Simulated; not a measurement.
## Si3N2H10ClO: geometry relaxation (part 2 of 2)

The same run, continued: Si3N2H10ClO, multiplicity 2; UKS PBE0-D4/def2-SVP. The input holds or restrains some coordinates.

Geometry of the input (Å):
```
Si -0.7491  0.5055  1.1926
N  0.7126  -0.6277  1.0911
Si 0.7370  -2.0484  0.0139
N  -1.1086  0.9268  -0.4332
Si -0.1008  1.8086  -1.5789
O  -1.9379  -0.4282  1.7950
H  1.4641  0.1931  0.8527
Cl 2.0396  1.8033  0.7682
H  0.9651  -0.8930  2.0411
H  -0.3474  -2.9450  0.4354
H  2.0351  -2.6725  0.2589
H  0.5307  -1.5716  -1.3437
H  -2.0947  1.0571  -0.6009
H  1.0410  0.9619  -1.8970
H  0.1869  3.1546  -1.1122
H  -0.9923  1.8740  -2.7509
H  -2.3812  -1.0986  1.2680
```

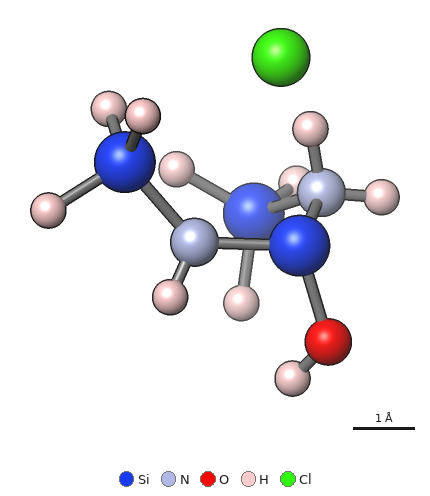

The geometry at step 7 of the log (ball-and-stick view, seen at a tilt).

Trajectory as extended XYZ, continued
```
17
Properties=species:S:1:pos:R:3:forces:R:3 step=3 energy=-41313.15249
Si   -0.7528    0.4975    1.2654    0.0647   0.3541  -0.1763
N     0.7146   -0.6273    1.1531    0.0500  -0.4304   0.2946
Si    0.7413   -2.0162    0.0005    0.0053  -0.0724  -0.1168
N    -1.0611    0.9038   -0.3820   -0.0745   0.0193   0.0400
Si   -0.0964    1.7911   -1.5847    0.0593   0.0269  -0.0377
O    -1.9981   -0.4265    1.8549   -0.1251  -0.0797   0.0928
H     1.4605    0.2040    0.9342    0.1783   0.1186  -0.0963
Cl    2.0123    1.8148    0.7556   -0.1921   0.0283   0.0234
H     0.9620   -0.9294    2.1022   -0.0037  -0.0301  -0.0569
H    -0.3834   -2.9285    0.3689    0.0317   0.0458  -0.0274
H     2.0478   -2.7116    0.1789   -0.0612   0.0201   0.0169
H     0.5813   -1.4949   -1.3797    0.0164   0.0015   0.0722
H    -2.0602    0.9493   -0.5897    0.1177  -0.0080  -0.0067
H     1.1027    1.0092   -1.9987   -0.0771   0.0348  -0.0161
H     0.2320    3.1967   -1.2200   -0.0516  -0.0642  -0.0279
H    -1.0370    1.8309   -2.7608    0.0169  -0.0086   0.0611
H    -2.4654   -1.0630    1.3019    0.0449   0.0440  -0.0388
17
Properties=species:S:1:pos:R:3:forces:R:3 step=4 energy=-41313.17424
Si   -0.7395    0.4999    1.2835    0.0033   0.2117   0.0493
N     0.7115   -0.6503    1.2314    0.0917  -0.3927  -0.0546
Si    0.7519   -1.9829    0.0034   -0.0372  -0.0145   0.0276
N    -1.0186    0.8690   -0.3739   -0.0441  -0.0065  -0.0537
Si   -0.1138    1.7867   -1.6001    0.1090   0.0463  -0.0112
O    -2.0104   -0.4018    1.8721    0.0048   0.0524  -0.0024
H     1.4553    0.1732    0.9787    0.2268   0.0687   0.0160
Cl    2.0332    1.7545    0.6675   -0.2016   0.0387   0.0066
H     0.9683   -0.9780    2.1676   -0.0599   0.0174  -0.0162
H    -0.4374   -2.8536    0.2469    0.0337   0.0387  -0.0344
H     2.0075   -2.7488    0.2420   -0.0455   0.0141   0.0073
H     0.7175   -1.3792   -1.3498    0.0281  -0.0133   0.0480
H    -2.0105    0.8578   -0.6062   -0.0321  -0.0314  -0.0001
H     1.0801    1.0488   -2.0971   -0.0615   0.0137   0.0031
H     0.1890    3.1942   -1.2284   -0.0219  -0.0355  -0.0081
H    -1.1081    1.8259   -2.7301   -0.0069  -0.0149   0.0435
H    -2.4759   -1.0153    1.2926    0.0132   0.0070  -0.0206
17
Properties=species:S:1:pos:R:3:forces:R:3 step=5 energy=-41313.18543
Si   -0.7243    0.5024    1.2942    0.0094   0.2350   0.0218
N     0.7223   -0.6543    1.2720    0.0657  -0.5016  -0.0026
Si    0.7670   -1.9566    0.0048   -0.0544   0.0151  -0.1082
N    -0.9963    0.8395   -0.3708   -0.0914  -0.0267  -0.0657
Si   -0.1329    1.7847   -1.6085   -0.0183  -0.0390  -0.0225
O    -2.0115   -0.3775    1.8859    0.0633   0.0376  -0.0367
H     1.4859    0.1545    1.0312    0.1361   0.0587  -0.0254
Cl    2.0498    1.7128    0.6012   -0.1788   0.0735   0.0014
H     0.9479   -1.0100    2.2064   -0.0608   0.0271  -0.0327
H    -0.5024   -2.7578    0.1067    0.2024   0.1514  -0.0136
H     1.9501   -2.8131    0.3290   -0.1404   0.0631  -0.0216
H     0.9011   -1.3027   -1.3301    0.0001  -0.1227   0.2166
H    -1.9850    0.7771   -0.6164    0.0453  -0.0134   0.0239
H     1.0380    1.0656   -2.1830   -0.0418   0.0374   0.0389
H     0.1550    3.1914   -1.2300    0.0221  -0.0144   0.0082
H    -1.1869    1.8215   -2.6847    0.0374   0.0165   0.0067
H    -2.4776   -0.9775    1.2921    0.0043   0.0025   0.0114
17
Properties=species:S:1:pos:R:3:forces:R:3 step=6 energy=-41313.19379
Si   -0.7205    0.5017    1.2941    0.0240   0.2421  -0.0132
N     0.7307   -0.6492    1.2717    0.0578  -0.4540   0.0358
Si    0.7750   -1.9426   -0.0030   -0.0813  -0.0198  -0.0587
N    -1.0040    0.8229   -0.3729   -0.1018  -0.0195  -0.1039
Si   -0.1491    1.7764   -1.6107    0.0484   0.0058  -0.0018
O    -2.0001   -0.3787    1.8985    0.0431   0.0191  -0.0291
H     1.4926    0.1624    1.0347    0.1369   0.0479  -0.0206
Cl    2.0457    1.7170    0.5781   -0.1672   0.0655   0.0320
H     0.9443   -1.0109    2.2066   -0.0336   0.0239  -0.0453
H    -0.5288   -2.6868    0.0550    0.1769   0.1120  -0.0291
H     1.9004   -2.8556    0.3700   -0.1190   0.0859  -0.0445
H     0.9873   -1.2946   -1.3290   -0.0046  -0.1042   0.1989
H    -1.9931    0.7503   -0.6151    0.0583  -0.0126   0.0293
H     1.0265    1.0655   -2.1827   -0.0470   0.0040   0.0025
H     0.1576    3.1734   -1.2140   -0.0223   0.0075  -0.0049
H    -1.1980    1.8325   -2.6910    0.0237  -0.0085   0.0346
H    -2.4664   -0.9839    1.3099    0.0077   0.0049   0.0182
17
Properties=species:S:1:pos:R:3:forces:R:3 step=7 energy=-41313.20521
Si   -0.7071    0.5035    1.2904    0.0421   0.2589  -0.0404
N     0.7505   -0.6392    1.2631   -0.0509  -0.3908   0.0620
Si    0.7610   -1.9261   -0.0122    0.0092   0.0397  -0.0170
N    -1.0060    0.7887   -0.3828    0.0520   0.0056   0.0241
Si   -0.1584    1.7639   -1.6078   -0.0227   0.0096  -0.0564
O    -1.9714   -0.3793    1.9178    0.0208   0.0163   0.0232
H     1.5055    0.1788    1.0262    0.1763   0.0303  -0.0059
Cl    2.0541    1.7425    0.5960   -0.2175   0.0526   0.0145
H     0.9585   -1.0044    2.1959    0.0190   0.0138   0.0220
H    -0.5790   -2.5769   -0.0396   -0.0121   0.0130   0.0004
H     1.7926   -2.9142    0.4051   -0.0006  -0.0148   0.0068
H     1.0980   -1.2889   -1.3040    0.0081  -0.0154  -0.0163
H    -1.9933    0.6999   -0.6178   -0.0140  -0.0032  -0.0205
H     1.0283    1.0709   -2.1736   -0.0070   0.0082   0.0040
H     0.1146    3.1667   -1.2064   -0.0029  -0.0058   0.0089
H    -1.2016    1.8024   -2.6917    0.0130   0.0049  -0.0021
H    -2.4463   -0.9884    1.3415   -0.0129  -0.0230  -0.0074
17
Properties=species:S:1:pos:R:3:forces:R:3 step=8 energy=-41313.18161 accepted=F
Si   -0.7028    0.5035    1.3060    0.1742   0.4229  -0.1359
N     0.7554   -0.6384    1.2786    0.0217  -0.4349  -0.0319
Si    0.7598   -1.9084   -0.0203   -0.0492  -0.0537   0.1810
N    -0.9856    0.8162   -0.3662   -0.1111  -0.1163  -0.2502
Si   -0.1934    1.7682   -1.6432    0.3138   0.0573   0.3822
O    -1.9716   -0.3798    1.9206   -0.1542  -0.2332  -0.2199
H     1.5283    0.1644    1.0476    0.0654   0.1559  -0.0268
Cl    2.0668    1.7362    0.6345   -0.1830   0.0708  -0.0114
H     0.9691   -0.9964    2.2137   -0.0188  -0.0835  -0.0454
H    -0.5973   -2.5249   -0.0536   -0.0071   0.0116  -0.0320
H     1.7534   -2.9293    0.4128    0.0082   0.0020  -0.0187
H     1.1234   -1.3035   -1.3207    0.0137   0.0584   0.0320
H    -1.9517    0.6605   -0.6424   -0.1788  -0.0758   0.1183
H     1.0039    1.0699   -2.1761    0.0098   0.0161  -0.0944
H     0.1006    3.1552   -1.2062   -0.0026   0.0527  -0.0908
H    -1.2266    1.8176   -2.7295   -0.0588  -0.0586   0.0402
H    -2.4316   -1.0111    1.3444    0.1568   0.2084   0.2037
17
Properties=species:S:1:pos:R:3:forces:R:3 step=9 energy=-41313.20697
Si   -0.7070    0.5032    1.2931    0.0673   0.2738  -0.0681
N     0.7517   -0.6381    1.2681   -0.0166  -0.3831   0.0670
Si    0.7594   -1.9198   -0.0130   -0.0070   0.0032  -0.0034
N    -1.0001    0.7859   -0.3823    0.0084  -0.0040   0.0026
Si   -0.1619    1.7660   -1.6107    0.0142   0.0009  -0.0130
O    -1.9695   -0.3809    1.9218    0.0031  -0.0006  -0.0084
H     1.5097    0.1772    1.0313    0.1473   0.0423  -0.0151
Cl    2.0533    1.7397    0.5910   -0.2060   0.0638   0.0167
H     0.9615   -1.0029    2.2009    0.0076  -0.0025   0.0034
H    -0.5902   -2.5511   -0.0507   -0.0007   0.0086  -0.0036
H     1.7734   -2.9242    0.4116   -0.0098  -0.0016   0.0036
H     1.1151   -1.2928   -1.3055    0.0079   0.0010   0.0046
H    -1.9847    0.6834   -0.6247   -0.0049  -0.0065  -0.0032
H     1.0272    1.0803   -2.1796   -0.0001   0.0046   0.0003
H     0.1064    3.1682   -1.2043   -0.0045  -0.0003   0.0036
H    -1.2034    1.8017   -2.6949   -0.0092   0.0027   0.0002
H    -2.4407   -0.9961    1.3480    0.0030  -0.0023   0.0128
17
Properties=species:S:1:pos:R:3:forces:R:3 step=10 energy=-41313.20885
Si   -0.7008    0.5038    1.2924    0.0959   0.2902  -0.0985
N     0.7617   -0.6327    1.2721   -0.0260  -0.3706   0.0874
Si    0.7502   -1.9061   -0.0164   -0.0025  -0.0427  -0.0123
N    -0.9907    0.7654   -0.3888   -0.0053  -0.0081   0.0101
Si   -0.1694    1.7627   -1.6162    0.0071   0.0178   0.0396
O    -1.9555   -0.3820    1.9325   -0.0183  -0.0147  -0.0258
H     1.5194    0.1822    1.0329    0.1359   0.0440  -0.0181
Cl    2.0564    1.7454    0.5867   -0.2106   0.0681   0.0146
H     0.9730   -0.9991    2.2040    0.0070  -0.0100  -0.0044
H    -0.6277   -2.4742   -0.1019    0.0484   0.0155  -0.0046
H     1.7004   -2.9620    0.4405   -0.0379   0.0356  -0.0255
H     1.1816   -1.2888   -1.2930   -0.0083  -0.0231   0.0376
H    -1.9709    0.6369   -0.6379    0.0078  -0.0044   0.0046
H     1.0318    1.0997   -2.1860   -0.0085   0.0008  -0.0139
H     0.0784    3.1641   -1.1940    0.0024   0.0007  -0.0066
H    -1.2156    1.7952   -2.6955    0.0014  -0.0099  -0.0079
H    -2.4223   -1.0104    1.3689    0.0117   0.0107   0.0238
17
Properties=species:S:1:pos:R:3:forces:R:3 step=11 energy=-41313.20930
Si   -0.6994    0.5047    1.2923    0.0930   0.2801  -0.0911
N     0.7637   -0.6311    1.2736   -0.0243  -0.3796   0.0810
Si    0.7479   -1.9055   -0.0143   -0.0004  -0.0354  -0.0186
N    -0.9876    0.7609   -0.3899   -0.0061   0.0101   0.0051
Si   -0.1729    1.7679   -1.6141    0.0243  -0.0144  -0.0008
O    -1.9527   -0.3815    1.9347   -0.0115  -0.0041  -0.0208
H     1.5194    0.1845    1.0308    0.1439   0.0414  -0.0165
Cl    2.0563    1.7471    0.5825   -0.2167   0.0682   0.0170
H     0.9779   -0.9965    2.2052    0.0063  -0.0062  -0.0040
H    -0.6341   -2.4561   -0.1170    0.0179   0.0104   0.0009
H     1.6755   -2.9766    0.4487   -0.0143   0.0239  -0.0030
H     1.2031   -1.2988   -1.2864   -0.0062  -0.0014   0.0194
H    -1.9660    0.6233   -0.6412    0.0055  -0.0037   0.0027
H     1.0285    1.1128   -2.1921    0.0066  -0.0020   0.0011
H     0.0705    3.1694   -1.1900   -0.0096  -0.0006  -0.0022
H    -1.2146    1.7920   -2.6984   -0.0154   0.0080   0.0132
H    -2.4154   -1.0166    1.3756    0.0069   0.0053   0.0167
```

Results in brief

- outcome: converged under the restraints of the input
- total energy: −41313.2093 eV
- mean-field energy: −41312.6809 eV
- dispersion energy: −0.5284 eV
- ⟨S²⟩: 0.752
- SCF solution under orbital rotations: stable
- largest force (length of the vector) at the end, held atoms and coordinates included: 0.389 eV/Å
- dipole moment: 6.48 D
- hardware: 4 CPU threads and a GPU, shared host
- wall time: 34 s (CPU time 42 s)
- peak memory: 1 GiB

Hardware used: one NVIDIA H100 GPU, with 4 threads of AMD EPYC 7R13. The machine and GPU were shared, and the program was a development build.
